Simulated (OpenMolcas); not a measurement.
**CH3Li (SMILES [Li][CH3]), step by step**

We compute a single-point energy (UHF/STO-3G), then the energy (CASSCF(2,2)/STO-3G), then the energy (CASPT2(2,2)/STO-3G), then the energy (SC-NEVPT2(2,2)/STO-3G), then the energy (MRCI(2,2)/STO-3G) of CH3Li. 

Program for the calculation: OpenMolcas 26.06.

### Step 1. The system as given

CH3Li: 5 atoms, total charge 0, spin state singlet. As SMILES, `[Li][CH3]`. The C2–H4 distance was set to 1.917 Å, away from the relaxed value. At this shape a bond of the SMILES string is far longer than usual.

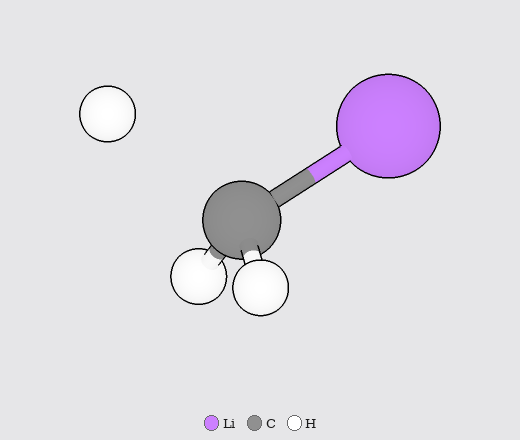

Viewed from a chosen angle; lithium purple, carbon grey, hydrogen white.

### Step 2. The energy at UHF/STO-3G (run 1)

Contents of step1.inp:

```
&GATEWAY
  BasLib
  $CurrDir
  Coord
  5
  angstrom
  Li       1.386047       0.782896      -1.584693
  C       -0.085153      -0.130084      -0.769313
  H       -0.092793      -1.207854      -0.960573
  H       -0.106170       0.039000       1.140100
  H       -1.065893       0.226176      -1.098773
  Basis
  STO-3G
  Group
  NoSym

&SEWARD

&SCF
  UHF
  Scramble
  0.25
  PrOrbitals
  1 1
```

The basis set STO-3G is read from a file made from the Basis Set Exchange's data (not shown).

Launch:

```
export MOLCAS_MEM=1860
pymolcas step1.inp > step1.log
```

Log:

```text
--- Start Module: gateway ---
[...]
--- Stop Module: gateway /rc=_RC_ALL_IS_WELL_ ---
--- Start Module: seward ---
[...]
      Basis functions           13
--- Stop Module: seward /rc=_RC_ALL_IS_WELL_ ---
--- Start Module: scf ---
[...]
       Convergence after  29 Iterations
[...]
::    Total SCF energy                                -46.2667911580
[...]
      Total spin, S                                     0.4855079789
[...]
      Total electronic charge=   12.000000
      Total            charge=   -0.000000
[...]
      Dipole Moment (debye):
      Origin of the operator (angstrom)=    0.3370    0.1353   -0.9654
                   X=  2.9592E+00               Y=  1.7501E+00               Z= -2.4173E+00           Total=  4.2028E+00
      Quadrupole Moment (debye*angstrom):
[...]
--- Stop Module: scf /rc=_RC_ALL_IS_WELL_ ---
[...]
```

Wall time 1.7 s (1 thread of Arm Neoverse V2, shared host); peak memory 0.37 GiB.

### Step 3. A single-point energy at CASSCF(2,2)/STO-3G (run 2)

Contents of step2.inp:

```
&GATEWAY
  BasLib=$CurrDir
  Coord
  5
  angstrom
  Li       1.386047       0.782896      -1.584693
  C       -0.085153      -0.130084      -0.769313
  H       -0.092793      -1.207854      -0.960573
  H       -0.106170       0.039000       1.140100
  H       -1.065893       0.226176      -1.098773
  Basis=STO-3G
  Group=NoSym

&SEWARD

&RASSCF
  FileOrb=$CurrDir/step1.UnaOrb
  Spin=1
  Nactel=2 0 0
  Inactive=5
  Ras2=2
  OrbListing=Nothing
```

The basis set STO-3G is read from a file made from the Basis Set Exchange's data (not shown).

Launch:

```
export MOLCAS_MEM=1860
pymolcas step2.inp > step2.log
```

Log:

```text
--- Start Module: gateway ---
[...]
--- Stop Module: gateway /rc=_RC_ALL_IS_WELL_ ---
--- Start Module: seward ---
[...]
      Basis functions           13
--- Stop Module: seward /rc=_RC_ALL_IS_WELL_ ---
--- Start Module: rasscf ---
[...]
      Number of active orbitals                  2
[...]
      Spin quantum number                      0.0
[...]
      Active orbitals                            2
[...]
      Number of CSFs                             3
[...]
      Number of root(s) required                 1
[...]
      Convergence after 14 iterations
[...]
      printout of CI-coefficients larger than  0.05 for root  1
      energy=     -46.300792
      conf/sym  11     Coeff  Weight
             1  20  -0.93697 0.87791
             3  02   0.34941 0.12209
      Natural orbitals and occupation numbers for root  1
      sym 1:   1.755818   0.244182
      ************************************************************************************************************************
      *                                                    Final results                                                     *
[...]
::    RASSCF root number  1 Total energy:    -46.30079218
[...]
      Total electronic charge=   12.000000
      Total            charge=   -0.000000
[...]
      Dipole Moment (debye):
      Origin of the operator (angstrom)=    0.3370    0.1353   -0.9654
                   X=  3.0992E+00               Y=  1.8487E+00               Z= -2.3754E+00           Total=  4.3204E+00
      Quadrupole Moment (debye*angstrom):
[...]
--- Stop Module: rasscf /rc=_RC_ALL_IS_WELL_ ---
[...]
```

Run time: 1.4 s. Hardware: 1 thread of Arm Neoverse V2, shared host; peak memory 0.37 GiB.

### Step 4. The energy at CASPT2(2,2)/STO-3G (run 3)

Contents of step3.input:

```
>>> EXPORT MOLCAS_PRINT=2
&gateway
baslib=$CurrDir
coord
5
angstrom
Li       1.386047       0.782896      -1.584693
C       -0.085153      -0.130084      -0.769313
H       -0.092793      -1.207854      -0.960573
H       -0.106170       0.039000       1.140100
H       -1.065893       0.226176      -1.098773
basis=STO-3G
group=NoSym
&seward
&rasscf
fileorb=$CurrDir/step2.RasOrb
spin=1
nactel=2 0 0
inactive=5
ras2=2
orblisting=Nothing
&caspt2
imaginary=0.1
frozen=1
```

The basis set STO-3G is read from a file made from the Basis Set Exchange's data (not shown).

Launch:

```
export MOLCAS_MEM=1860
pymolcas step3.input > step3.log
```

Log:

```text
--- Start Module: gateway ---
[...]
--- Stop Module: gateway /rc=_RC_ALL_IS_WELL_ ---
[...]
      Basis functions           13
[...]
--- Start Module: rasscf ---
[...]
      Number of active orbitals                  2
[...]
      Spin quantum number                      0.0
[...]
      Active orbitals                            2
[...]
      Number of CSFs                             3
[...]
      Number of root(s) required                 1
[...]
      Convergence after  4 iterations
[...]
      printout of CI-coefficients larger than  0.05 for root  1
      energy=     -46.300792
      conf/sym  11     Coeff  Weight
             1  20  -0.93697 0.87791
             3  02   0.34942 0.12209
      Natural orbitals and occupation numbers for root  1
      sym 1:   1.755818   0.244182
      ************************************************************************************************************************
      *                                                    Final results                                                     *
[...]
::    RASSCF root number  1 Total energy:    -46.30079218
[...]
      Total electronic charge=   12.000000
      Total            charge=   -0.000000
[...]
      Dipole Moment (debye):
      Origin of the operator (angstrom)=    0.3370    0.1353   -0.9654
                   X=  3.0992E+00               Y=  1.8487E+00               Z= -2.3754E+00           Total=  4.3203E+00
      Quadrupole Moment (debye*angstrom):
[...]
--- Stop Module: rasscf /rc=_RC_ALL_IS_WELL_ ---
--- Start Module: caspt2 ---
[...]
      E2 (Variational):          -0.0585732685
      Total energy:             -46.3593654514
[...]
      Reference weight:           0.96887
[...]
::    CASPT2 Root  1     Total energy:    -46.35936545
[...]
--- Stop Module: caspt2 /rc=_RC_ALL_IS_WELL_ ---
[...]
```

Wall time 1.4 s (1 thread of Arm Neoverse V2, shared host); peak memory 0.37 GiB.

### Step 5. The energy at SC-NEVPT2(2,2)/STO-3G (run 4)

Contents of step4.inp:

```
* CH3Li NEVPT2

&GATEWAY
  BASLIB = $CurrDir
  COORD
  5
  angstrom
  Li       1.386047       0.782896      -1.584693
  C       -0.085153      -0.130084      -0.769313
  H       -0.092793      -1.207854      -0.960573
  H       -0.106170       0.039000       1.140100
  H       -1.065893       0.226176      -1.098773
  BASIS = STO-3G
  GROUP = NoSym

&SEWARD

&RASSCF
  FILEORB = $CurrDir/step2.RasOrb
  SPIN = 1
  NACTEL = 2 0 0
  INACTIVE = 5
  RAS2 = 2
  ORBLISTING = Nothing

&CASPT2
  SC-NEVPT2
  FROZEN = 1
```

The basis set STO-3G is read from a file made from the Basis Set Exchange's data (not shown).

Launch:

```
export MOLCAS_MEM=1860
pymolcas step4.inp > step4.log
```

Log:

```text
--- Start Module: gateway ---
[...]
--- Stop Module: gateway /rc=_RC_ALL_IS_WELL_ ---
[...]
      Basis functions           13
[...]
--- Start Module: rasscf ---
[...]
      Number of active orbitals                  2
[...]
      Spin quantum number                      0.0
[...]
      Active orbitals                            2
[...]
      Number of CSFs                             3
[...]
      Number of root(s) required                 1
[...]
      Convergence after  4 iterations
[...]
      printout of CI-coefficients larger than  0.05 for root  1
      energy=     -46.300792
      conf/sym  11     Coeff  Weight
             1  20  -0.93697 0.87791
             3  02   0.34942 0.12209
      Natural orbitals and occupation numbers for root  1
      sym 1:   1.755818   0.244182
      ************************************************************************************************************************
      *                                                    Final results                                                     *
[...]
::    RASSCF root number  1 Total energy:    -46.30079218
[...]
      Total electronic charge=   12.000000
      Total            charge=   -0.000000
[...]
      Dipole Moment (debye):
      Origin of the operator (angstrom)=    0.3370    0.1353   -0.9654
                   X=  3.0992E+00               Y=  1.8487E+00               Z= -2.3754E+00           Total=  4.3203E+00
      Quadrupole Moment (debye*angstrom):
[...]
--- Stop Module: rasscf /rc=_RC_ALL_IS_WELL_ ---
--- Start Module: caspt2 ---
[...]
      E2 (Variational):          -0.0581860164
[...]
      E2 (Variational):          -0.0580872278
      Total energy:             -46.3588794107
[...]
      Reference weight:           0.96952
[...]
::    SC-NEVPT2 Root  1     Total energy:    -46.35887941
[...]
--- Stop Module: caspt2 /rc=_RC_ALL_IS_WELL_ ---
[...]
```

It took 1.4 s on 1 thread of Arm Neoverse V2, shared host; peak memory 0.37 GiB.

### Step 6. A single-point energy at MRCI(2,2)/STO-3G (run 5)

Contents of step5.input:

```
* CH3Li MRCI

&GATEWAY
 BASLIB = $CurrDir
 COORD
 5
 angstrom
 Li       1.386047       0.782896      -1.584693
 C       -0.085153      -0.130084      -0.769313
 H       -0.092793      -1.207854      -0.960573
 H       -0.106170       0.039000       1.140100
 H       -1.065893       0.226176      -1.098773
 BASIS = STO-3G
 GROUP = NoSym

&SEWARD

&RASSCF
 FILEORB = $CurrDir/step2.RasOrb
 SPIN = 1
 NACTEL = 2 0 0
 INACTIVE = 5
 RAS2 = 2
 ORBLISTING = Nothing

&MOTRA
 LUMORB
 FROZEN = 1

&GUGA
 ELECTRONS = 10
 SPIN = 1
 INACTIVE = 4
 ACTIVE = 2
 CIALL = 1

&MRCI
 SDCI
```

The basis set STO-3G is read from a file made from the Basis Set Exchange's data (not shown).

Launch:

```
export MOLCAS_MEM=1860
pymolcas step5.input > step5.log
```

Log:

```text
--- Start Module: gateway ---
[...]
--- Stop Module: gateway /rc=_RC_ALL_IS_WELL_ ---
[...]
      Basis functions           13
[...]
      Number of active orbitals                  2
[...]
      Spin quantum number                      0.0
[...]
      Active orbitals                            2
[...]
      Number of CSFs                             3
[...]
      Number of root(s) required                 1
[...]
      Convergence after  4 iterations
[...]
      printout of CI-coefficients larger than  0.05 for root  1
      energy=     -46.300792
      conf/sym  11     Coeff  Weight
             1  20  -0.93697 0.87791
             3  02   0.34942 0.12209
      Natural orbitals and occupation numbers for root  1
      sym 1:   1.755818   0.244182
      ************************************************************************************************************************
      *                                                    Final results                                                     *
[...]
::    RASSCF root number  1 Total energy:    -46.30079218
[...]
      Dipole Moment (debye):
      Origin of the operator (angstrom)=    0.3370    0.1353   -0.9654
                   X=  3.0992E+00               Y=  1.8487E+00               Z= -2.3754E+00           Total=  4.3203E+00
      Quadrupole Moment (debye*angstrom):
[...]
--- Start Module: guga ---
[...]
--- Stop Module: guga /rc=_RC_ALL_IS_WELL_ ---
[...]
       (But an ACPF correction will be computed)
       USE THE DEFAULT ACPF G-VALUE GFAC=  0.20000000000000001
[...]
                      CI ENERGY:   -46.37473409
[...]
                ACPF CORRECTION:    -0.00371165
[...]
      Total electronic charge=   12.000000
      Total            charge=    0.000000
[...]
     ACPF CORRECTION:     -0.00371165
[...]
  CI State   1     Total energy:    -46.37473409     QDav:     -0.00469853     QACPF:     -0.00371165
[...]
```

It took 1.4 s on 1 thread of Arm Neoverse V2, shared host; peak memory 0.37 GiB.

### Step 7. What came out

| quantity | value |
| --- | --- |
| run 1, UHF/STO-3G: total energy | -46.26679 Eh |
| run 1, UHF/STO-3G: dipole moment | 4.20 D |
| run 1, UHF/STO-3G: HOMO energy | -6.39 eV |
| run 1, UHF/STO-3G: LUMO energy | 2.31 eV |
| run 1, UHF/STO-3G: HOMO–LUMO gap | 8.70 eV |
| run 1, UHF/STO-3G: ⟨S²⟩ | 0.721 |
| run 2, CASSCF(2,2)/STO-3G: total energy | -46.30079 Eh |
| run 2, CASSCF(2,2)/STO-3G: dipole moment (CASSCF density) | 4.32 D |
| run 3, CASPT2(2,2)/STO-3G: total energy | -46.35937 Eh |
| run 3, CASPT2(2,2)/STO-3G: dipole moment (CASSCF density) | 4.32 D |
| run 4, SC-NEVPT2(2,2)/STO-3G: total energy | -46.35888 Eh |
| run 4, SC-NEVPT2(2,2)/STO-3G: dipole moment (CASSCF density) | 4.32 D |
| run 5, MRCI(2,2)/STO-3G: total energy | -46.37473 Eh |
| run 5, MRCI(2,2)/STO-3G: dipole moment (CASSCF density) | 4.32 D |

**Reading.** ⟨S²⟩ (run 1, UHF/STO-3G) is 0.72 where a pure singlet has 0.00: the reference is spin-contaminated. Mulliken charges (run 3, CASPT2(2,2)/STO-3G) of the CASSCF density run from -0.17 on C2 to +0.17 on Li1. Mulliken charges (run 5, MRCI(2,2)/STO-3G) of the CASSCF density run from -0.17 on C2 to +0.17 on Li1; they depend strongly on the basis.
